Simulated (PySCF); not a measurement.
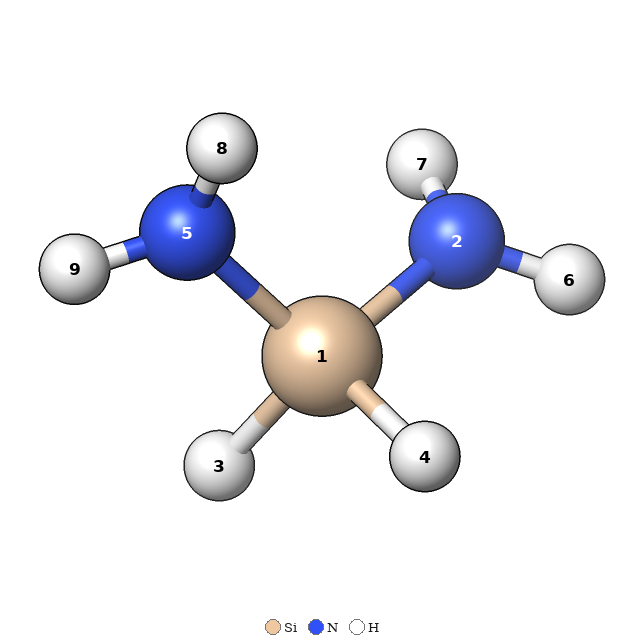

Numbered structure. The computed structure is the end point of a PBE0-D4/def2-TZVP optimisation. No frequency run is at hand to confirm it as a minimum.

What are the angles N2–Si1–N5, N2–Si1–H3, Si1–N2–H7, Si1–N2–H6?

```
    angle  degrees
N2–Si1–N5    108.5
N2–Si1–H3    117.1
Si1–N2–H7    121.6
Si1–N2–H6    120.5
```

Time and hardware: the PBE0-D4/def2-TZVP relaxation behind this (9 atoms in its input) took 25 s of wall time on 4 threads of Arm Neoverse V1. The host was shared with other jobs, which can slow a run.
